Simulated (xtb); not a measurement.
# C3H6F2 (1,3-difluoropropane) at 3 levels

Wanted: a comparison of 3 runs (GFN-FF, GFN2-xTB, GFN1-xTB) of C3H6F2 (1,3-difluoropropane). 

Program for the calculation: xtb 6.7.1.

4 further runs of the same task are left out: 2 that didn't finish, 2 set aside as unsound or not needed.

## 1. The system as given

The species is C3H6F2 (11 atoms), meant as a singlet with charge 0. As SMILES, `FCCCF`. Geometry: relaxed at PBE0-D4/def2-TZVP. This is one conformer, not always the lowest.

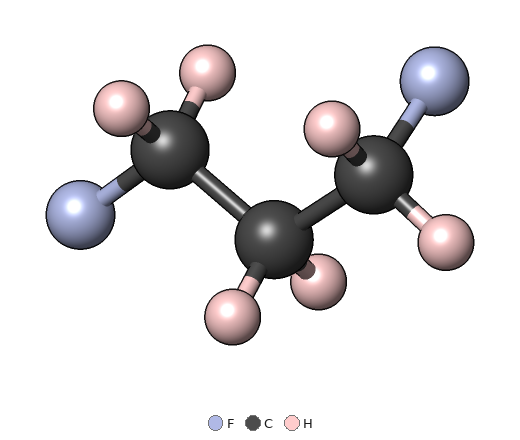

Viewed from a chosen angle; fluorine light blue, carbon dark grey, hydrogen pink.

## 2. Energy and forces at GFN-FF (run 1)

Input file xtb.inp:

```
$chrg 0
$spin 0
$end
```

Input file geom.xyz:

```xyz
11
C3H6F2
F     -1.964400     1.432700    -0.107100
C     -0.715300     1.000700     0.300600
C     -0.375000    -0.298800    -0.387800
C      0.967500    -0.838200     0.034700
F      1.975600     0.040200    -0.331200
H     -0.744500     0.875300     1.388600
H      0.008000     1.781800     0.054100
H     -0.388200    -0.154300    -1.471600
H     -1.138100    -1.046200    -0.147100
H      1.026200    -0.968100     1.120800
H      1.173400    -1.798000    -0.445900
```

On the command line:

```console
$ xtb geom.xyz --grad --input xtb.inp --gff > geom.out
```

Output:

```text
* xtb version 6.7.1
[...]
         ::                     SUMMARY                     ::
         :::::::::::::::::::::::::::::::::::::::::::::::::::::
         :: total energy              -1.487262617246 Eh    ::
         :: gradient norm              0.064304509009 Eh/a0 ::
         ::.................................................::
         :: bond energy               -1.511778571027 Eh    ::
         :: angle energy               0.000735760698 Eh    ::
         :: torsion energy             0.000024111925 Eh    ::
         :: repulsion energy           0.077223145651 Eh    ::
         :: electrostat energy        -0.049374347345 Eh    ::
         :: dispersion energy         -0.003794099229 Eh    ::
         :: HB energy                 -0.000018461735 Eh    ::
         :: XB energy                  0.000000000000 Eh    ::
         :: bonded atm energy         -0.000280156184 Eh    ::
         :: external energy            0.000000000000 Eh    ::
         :: add. restraining           0.000000000000 Eh    ::
         :: total charge              -0.000000000000 e     ::
[...]
molecular dipole:
                 x           y           z       tot (Debye)
 q only:       -0.016      -0.843       0.324       2.296
           -------------------------------------------------
          | TOTAL ENERGY               -1.487262617246 Eh   |
          | GRADIENT NORM               0.064304509009 Eh/α |
           -------------------------------------------------
########################################################################
[WARNING] Runtime exception occurred
-1- gfnff_setup: Could not read topology file.
########################################################################
[...]
```

Standard error:

```text
normal termination of xtb
```

Wall time 0.014 s (1 thread of Arm Neoverse V1, shared host).

## 3. Energy and gradient at GFN2-xTB (run 2)

Input file geom.xyz:

```xyz
11

F     -1.96440     1.43270    -0.10710
C     -0.71530     1.00070     0.30060
C     -0.37500    -0.29880    -0.38780
C      0.96750    -0.83820     0.03470
F      1.97560     0.04020    -0.33120
H     -0.74450     0.87530     1.38860
H      0.00800     1.78180     0.05410
H     -0.38820    -0.15430    -1.47160
H     -1.13810    -1.04620    -0.14710
H      1.02620    -0.96810     1.12080
H      1.17340    -1.79800    -0.44590
```

On the command line:

```console
$ xtb --grad --chrg 0 --json -- geom.xyz | tee run.log
```

Output:

```text
* xtb version 6.7.1
[...]
          :  # basis functions                  26          :
[...]
          :  # electrons                        32          :
[...]
          :  Hamiltonian                  GFN2-xTB          :
[...]
          :  net charge                          0          :
          :  unpaired electrons                  0          :
[...]
   *** convergence criteria satisfied after 9 iterations ***
[...]
         ::                     SUMMARY                     ::
         :::::::::::::::::::::::::::::::::::::::::::::::::::::
         :: total energy             -18.945896413435 Eh    ::
         :: gradient norm              0.021117732622 Eh/a0 ::
         :: HOMO-LUMO gap             12.436403390511 eV    ::
         ::.................................................::
         :: SCC energy               -19.089095845517 Eh    ::
         :: -> isotropic ES            0.028926383421 Eh    ::
         :: -> anisotropic ES          0.000184563180 Eh    ::
         :: -> anisotropic XC         -0.004367191326 Eh    ::
         :: -> dispersion             -0.004372589670 Eh    ::
         :: repulsion energy           0.143199432083 Eh    ::
         :: add. restraining           0.000000000000 Eh    ::
         :: total charge              -0.000000000000 e     ::
         :::::::::::::::::::::::::::::::::::::::::::::::::::::
[...]
        16        2.0000           -0.4517576             -12.2929 (HOMO)
        17                          0.0052718               0.1435 (LUMO)
[...]
          | TOTAL ENERGY              -18.945896413435 Eh   |
          | GRADIENT NORM               0.021117732622 Eh/α |
          | HOMO-LUMO GAP              12.436403390511 eV   |
           -------------------------------------------------
[...]
```

Standard error:

```text
normal termination of xtb
```

Wall time 0.022 s (1 thread of Arm Neoverse V1, shared host).

## 4. Energy and gradient at GFN1-xTB (run 3)

Input file struc.xyz:

```xyz
11

F     -1.964400     1.432700    -0.107100
C     -0.715300     1.000700     0.300600
C     -0.375000    -0.298800    -0.387800
C      0.967500    -0.838200     0.034700
F      1.975600     0.040200    -0.331200
H     -0.744500     0.875300     1.388600
H      0.008000     1.781800     0.054100
H     -0.388200    -0.154300    -1.471600
H     -1.138100    -1.046200    -0.147100
H      1.026200    -0.968100     1.120800
H      1.173400    -1.798000    -0.445900
```

On the command line:

```console
$ xtb struc.xyz --gfn 1 --json --grad --chrg 0 -u 0 > out.txt 2> xtb.err
```

Output:

```text
* xtb version 6.7.1
[...]
          :  # basis functions                  32          :
[...]
          :  # electrons                        32          :
[...]
          :  Hamiltonian                  GFN1-xTB          :
[...]
          :  net charge                          0          :
          :  unpaired electrons                  0          :
[...]
   *** convergence criteria satisfied after 9 iterations ***
[...]
         ::                     SUMMARY                     ::
         :::::::::::::::::::::::::::::::::::::::::::::::::::::
         :: total energy             -19.868811887209 Eh    ::
         :: gradient norm              0.024884030074 Eh/a0 ::
         :: HOMO-LUMO gap              9.342227898798 eV    ::
         ::.................................................::
         :: SCC energy               -20.003044966728 Eh    ::
         :: -> electrostatic           0.043133697545 Eh    ::
         :: repulsion energy           0.136962223547 Eh    ::
         :: dispersion energy         -0.002729144028 Eh    ::
         :: halogen bond corr.         0.000000000000 Eh    ::
         :: add. restraining           0.000000000000 Eh    ::
         :: total charge              -0.000000000000 e     ::
         :::::::::::::::::::::::::::::::::::::::::::::::::::::
[...]
        16        2.0000           -0.4863140             -13.2333 (HOMO)
        17                         -0.1429934              -3.8910 (LUMO)
[...]
          | TOTAL ENERGY              -19.868811887209 Eh   |
          | GRADIENT NORM               0.024884030074 Eh/α |
          | HOMO-LUMO GAP               9.342227898798 eV   |
           -------------------------------------------------
[...]
```

Standard error:

```text
normal termination of xtb
```

It took 0.026 s on 1 thread of Arm Neoverse V1, shared host.

## 5. Overview of the runs

```tsv
run	level	energy (Eh)	dipole moment (D)	dispersion energy (kJ/mol)	largest force (eV/Å)	wall time
1	GFN-FF	-1.487263	2.30	-9.96	1.910	0.014 s
2	GFN2-xTB	-18.945896	2.52	-11.48	0.656	0.022 s
3	GFN1-xTB	-19.868812	2.48	-7.17	0.603	0.026 s
```

## 6. Summary of results

```
                       quantity         value
            run 3: total energy  -19.86881 Eh
           run 3: dipole moment        2.48 D
             run 3: HOMO energy     -13.23 eV
             run 3: LUMO energy      -3.89 eV
           run 3: HOMO–LUMO gap       9.34 eV
       run 3: dispersion energy  -7.17 kJ/mol
run 3: largest force on an atom    0.603 eV/Å
```

What this shows: The dipole moment (its size) runs from 2.30 D (GFN-FF) to 2.52 D (GFN2-xTB). Force-field and semi-empirical energies have zeros of their own, so their totals don't compare. All runs together took 0.062 s, the longest 0.026 s.
